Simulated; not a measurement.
**CH₆NPSi: density, localisation and related maps**

Input file:

```
crystal:
  periodic: [false, false, false]
  atoms:
    - {symbol: P, position_ang: [0.160127, 1.843919, -0.713591]}
    - {symbol: N, position_ang: [-0.024155, 0.177697, -0.520547]}
    - {symbol: C, position_ang: [-0.659825, -0.600232, 0.569525]}
    - {symbol: Si, position_ang: [0.824679, -1.278472, -0.275094]}
    - {symbol: H, position_ang: [0.319957, 2.263952, 0.646694]}
    - {symbol: H, position_ang: [-1.211580, 2.231879, -0.724485]}
    - {symbol: H, position_ang: [-1.669586, -0.947759, 0.357443]}
    - {symbol: H, position_ang: [-0.549669, -0.181921, 1.571974]}
    - {symbol: H, position_ang: [0.765726, -2.305656, -1.337857]}
    - {symbol: H, position_ang: [2.127425, -1.254606, 0.428938]}
basis:
  gaussian: {orbitals: def2-TZVPP}
hamiltonian: {xc: pbe0, dispersion: d4}
output: {orbitals: {seedname: orbitals}}
```

Run with:

```sh
dft run in.yaml --threads 2 --pin off --events-out ev --progress --plain --max-ram 4352MiB
```

Geometry: PBE0-D4/def2-TZVP.

The calculation used an electronic-structure code, RKS PBE0-D4/def2-TZVPP.

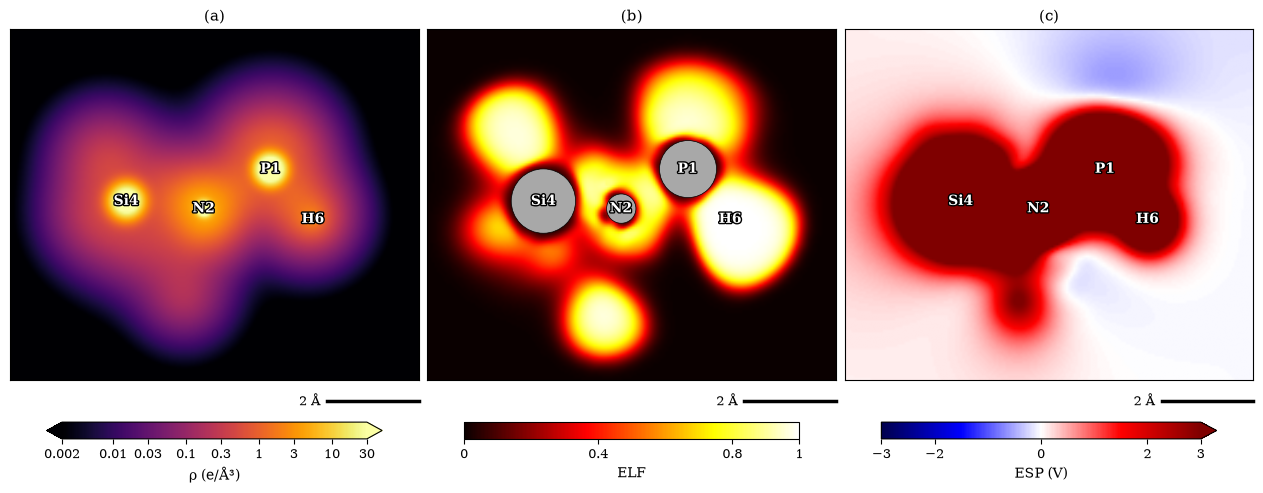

Figure 1. (a) electron density; (b) electron localisation function; (c) electrostatic potential on the plane of atoms N2, P1 and H6. Grey discs cover the atomic cores in the ELF map.

**What does the map show?**

- The plane passes through P, N, Si and H nuclei.
- P–N (1.69 Å): ρ is about 1.3 e/Å³ halfway; the ELF peaks at about 0.90 between the atoms; a shared but strongly polarised pair.
- Si–N (1.70 Å): ρ is about 1.1 e/Å³ halfway; the ELF peaks at about 0.80 between the atoms: a shared but strongly polarised pair.
- P–H (1.43 Å): the density is about 1.1 e/Å³ at the midpoint; the ELF climbs to about 1 towards the hydrogen, as it does in any bond to H.
- The ELF also peaks beside P1, away from the bonds: lone-pair regions.
- In this plane, outside the dense part of the molecule, the potential is most negative (−0.6 V) near P1.

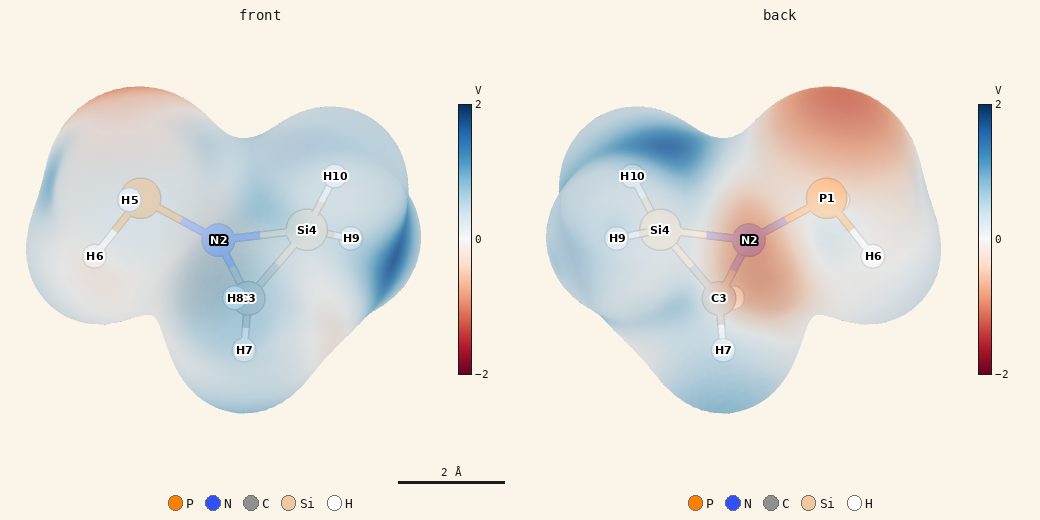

Figure 2. The electrostatic potential painted on the density surface at 0.002 e/bohr³, seen from the front and from behind; the colour scale runs from red (negative) to blue (positive).

**Where is the surface potential most negative and most positive?**

The most negative region (about −1.1 V) lies over P1, the most positive (about +1.6 V) over Si4.

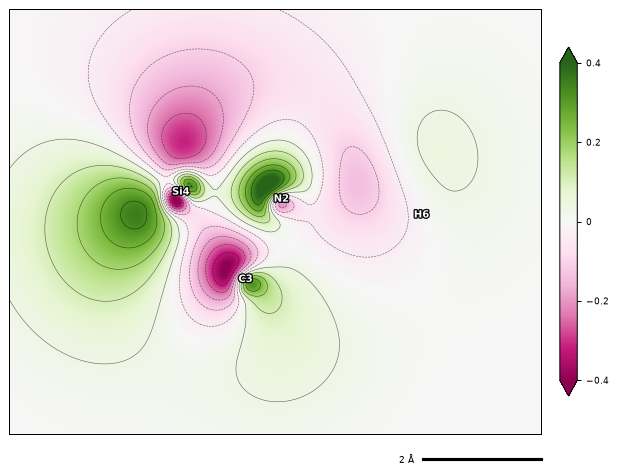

Figure 3. The LUMO on the plane of atoms N2, C3 and Si4 (values in Å⁻³ᐟ²; the overall sign is arbitrary).

**Describe this orbital and give its energy.**

It lies mainly on Si4 (about 55 %), P1 (about 10 %), C3 (about 10 %), N2 (about 5 %), H9 (about 5 %) and H10 (about 5 %). Its energy is −0.44 eV.

Run time: the PBE0-D4/def2-TZVPP single point behind this (10 atoms in its input) took 4.3 s on 2 threads of Arm Neoverse V1. The host was shared, so the time is rough. The program was a development build.
